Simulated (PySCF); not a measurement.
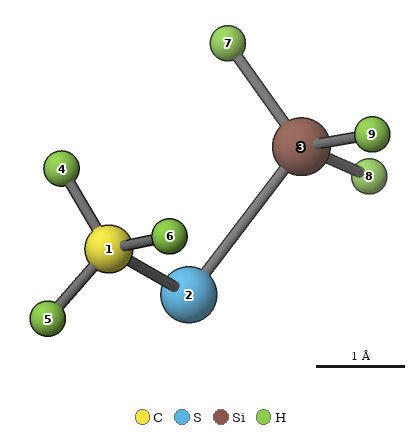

**Figure 1.** The structure (ball-and-stick view, seen at a tilt; atoms are numbered from 1 in the order of the input).

## CH6SSi: NMR shielding calculation

CH6SSi (methylsulfanylsilane), SMILES CS[SiH3], computed with GIAO CAM-B3LYP/Sadlej pVTZ NMR shielding, non-relativistic, gas phase (PySCF 2.14.0).

Some settings of this run were made unusual or wrong on purpose. The geometry comes from this level: GFN2-xTB. Figures and captions count atoms from 1; the log counts them from 0 in places.

The input
```
{"job": {"kind": "nmr", "xc": "CAM-B3LYP", "basis": "Sadlej pVTZ", "pop": true, "scf": {"aux": "def2-universal-jfit", "level_shift": 2.0, "max_cycle": 52}}, "charge": 0, "multiplicity": 1}
C      1.432127     0.391009     0.392588
S      0.334570     0.625711    -1.041927
Si    -1.423213    -0.372165    -0.336455
H      1.584583    -0.669692     0.566380
H      2.375757     0.866958     0.147945
H      0.994408     0.859951     1.268505
H     -1.068920    -1.759528    -0.052368
H     -2.360839    -0.228200    -1.432420
H     -1.854910     0.291951     0.889812
```

The first line tells a small driver script what to run in PySCF; the rest is the geometry in Å.

Machine: 1 CPU thread, shared host.

Launch command:
```bash
OMP_NUM_THREADS=1 python <driver script> task.json out
```

What the program printed
```
final grid: 67112 points
cycle   1  E = -728.4297316943  dE =  1.893e-01  |g| = 7.796e-01  |ddm| = 4.545e+00
cycle   2  E = -728.5718431938  dE = -1.421e-01  |g| = 3.746e-01  |ddm| = 2.214e+00
cycle   3  E = -728.6038853176  dE = -3.204e-02  |g| = 2.542e-01  |ddm| = 9.990e-01
cycle   4  E = -728.6194183305  dE = -1.553e-02  |g| = 1.787e-01  |ddm| = 6.141e-01
cycle   5  E = -728.6275560971  dE = -8.138e-03  |g| = 1.299e-01  |ddm| = 3.749e-01
cycle   6  E = -728.6319360086  dE = -4.380e-03  |g| = 9.819e-02  |ddm| = 2.292e-01
cycle   7  E = -728.6344703680  dE = -2.534e-03  |g| = 7.509e-02  |ddm| = 1.616e-01
cycle   8  E = -728.6359865390  dE = -1.516e-03  |g| = 5.771e-02  |ddm| = 1.178e-01
cycle   9  E = -728.6368972597  dE = -9.107e-04  |g| = 4.490e-02  |ddm| = 8.907e-02
cycle  10  E = -728.6374442600  dE = -5.470e-04  |g| = 3.550e-02  |ddm| = 6.745e-02
cycle  11  E = -728.6377863712  dE = -3.421e-04  |g| = 2.799e-02  |ddm| = 5.291e-02
cycle  12  E = -728.6380014306  dE = -2.151e-04  |g| = 2.207e-02  |ddm| = 4.068e-02
cycle  13  E = -728.6381345526  dE = -1.331e-04  |g| = 1.763e-02  |ddm| = 3.044e-02
cycle  14  E = -728.6382192245  dE = -8.467e-05  |g| = 1.409e-02  |ddm| = 2.319e-02
cycle  15  E = -728.6382737637  dE = -5.454e-05  |g| = 1.127e-02  |ddm| = 1.758e-02
cycle  16  E = -728.6383087603  dE = -3.500e-05  |g| = 9.053e-03  |ddm| = 1.331e-02
cycle  17  E = -728.6383315530  dE = -2.279e-05  |g| = 7.282e-03  |ddm| = 1.041e-02
cycle  18  E = -728.6383464166  dE = -1.486e-05  |g| = 5.870e-03  |ddm| = 8.191e-03
cycle  19  E = -728.6383561528  dE = -9.736e-06  |g| = 4.742e-03  |ddm| = 6.562e-03
cycle  20  E = -728.6383625588  dE = -6.406e-06  |g| = 3.839e-03  |ddm| = 5.377e-03
cycle  21  E = -728.6383667933  dE = -4.235e-06  |g| = 3.115e-03  |ddm| = 4.329e-03
cycle  22  E = -728.6383696206  dE = -2.827e-06  |g| = 2.525e-03  |ddm| = 3.514e-03
cycle  23  E = -728.6383714917  dE = -1.871e-06  |g| = 2.058e-03  |ddm| = 2.826e-03
cycle  24  E = -728.6383727436  dE = -1.252e-06  |g| = 1.680e-03  |ddm| = 2.306e-03
cycle  25  E = -728.6383735893  dE = -8.457e-07  |g| = 1.371e-03  |ddm| = 1.890e-03
cycle  26  E = -728.6383741605  dE = -5.712e-07  |g| = 1.121e-03  |ddm| = 1.573e-03
cycle  27  E = -728.6383745457  dE = -3.852e-07  |g| = 9.182e-04  |ddm| = 1.312e-03
cycle  28  E = -728.6383748072  dE = -2.615e-07  |g| = 7.537e-04  |ddm| = 1.104e-03
cycle  29  E = -728.6383749855  dE = -1.783e-07  |g| = 6.190e-04  |ddm| = 9.373e-04
cycle  30  E = -728.6383751070  dE = -1.215e-07  |g| = 5.098e-04  |ddm| = 7.975e-04
cycle  31  E = -728.6383751902  dE = -8.315e-08  |g| = 4.205e-04  |ddm| = 6.795e-04
cycle  32  E = -728.6383752474  dE = -5.723e-08  |g| = 3.472e-04  |ddm| = 5.793e-04
cycle  33  E = -728.6383752870  dE = -3.958e-08  |g| = 2.865e-04  |ddm| = 4.944e-04
cycle  34  E = -728.6383753140  dE = -2.701e-08  |g| = 2.378e-04  |ddm| = 4.207e-04
cycle  35  E = -728.6383753328  dE = -1.879e-08  |g| = 1.972e-04  |ddm| = 3.595e-04
cycle  36  E = -728.6383753458  dE = -1.307e-08  |g| = 1.635e-04  |ddm| = 3.076e-04
cycle  37  E = -728.6383753549  dE = -9.087e-09  |g| = 1.358e-04  |ddm| = 2.641e-04
cycle  38  E = -728.6383753612  dE = -6.317e-09  |g| = 1.129e-04  |ddm| = 2.273e-04
cycle  39  E = -728.6383753657  dE = -4.412e-09  |g| = 9.401e-05  |ddm| = 1.963e-04
cycle  40  E = -728.6383753687  dE = -3.084e-09  |g| = 7.839e-05  |ddm| = 1.688e-04
cycle  41  E = -728.6383753709  dE = -2.157e-09  |g| = 6.551e-05  |ddm| = 1.451e-04
cycle  42  E = -728.6383753724  dE = -1.514e-09  |g| = 5.475e-05  |ddm| = 1.252e-04
cycle  43  E = -728.6383753735  dE = -1.072e-09  |g| = 4.576e-05  |ddm| = 1.081e-04
cycle  44  E = -728.6383753742  dE = -7.495e-10  |g| = 3.840e-05  |ddm| = 9.288e-05
cycle  45  E = -728.6383753748  dE = -5.297e-10  |g| = 3.211e-05  |ddm| = 8.002e-05
cycle  46  E = -728.6383753751  dE = -3.803e-10  |g| = 2.694e-05  |ddm| = 6.879e-05
level shift removed, Fock matrix diagonalised once more
converged SCF energy = -728.6383753751

GIAO shielding tensors (ppm)
atom      isotropic    diamagn.    paramagn.     s11        s22        s33       span
  0 C      183.042     104.098      78.944    166.753    172.882    209.491     42.738
  1 S      713.595    1052.131    -338.536    622.382    625.435    892.969    270.587
  2 Si     397.285     890.442    -493.157    348.985    383.620    459.250    110.265
  3 H       29.912      18.073      11.839     24.657     27.610     37.468     12.811
  4 H       29.931      24.653       5.278     24.752     27.236     37.804     13.052
  5 H       29.913      18.210      11.703     24.661     27.612     37.465     12.804
  6 H       27.287      34.350      -7.063     23.423     25.410     33.028      9.606
  7 H       27.423      30.059      -2.636     23.998     25.168     33.103      9.105
  8 H       27.288      34.252      -6.964     23.428     25.412     33.025      9.597
```

What the run reported

```json
{"quantity": "outcome", "value": "converged"}
{"quantity": "total energy", "value": "−728.638375 hartree"}
{"quantity": "HOMO", "value": "−8.08 eV"}
{"quantity": "LUMO", "value": "0.33 eV"}
{"quantity": "dipole moment", "value": "1.51 D"}
{"quantity": "isotropic shielding, C", "value": "183.0 ppm"}
{"quantity": "isotropic shielding, S", "value": "713.6 ppm"}
{"quantity": "isotropic shielding, Si", "value": "397.3 ppm"}
{"quantity": "isotropic shielding, H", "value": "27.3 to 29.9 ppm"}
{"quantity": "wall time", "value": "23 s"}
{"quantity": "peak memory", "value": "0.53 GiB"}
```

Some settings of this run were drawn to be unusual or wrong. It converged; results that depend on the unusual settings are not reference values.

Hardware used: one thread of Arm Neoverse V1. The machine was shared with other jobs.
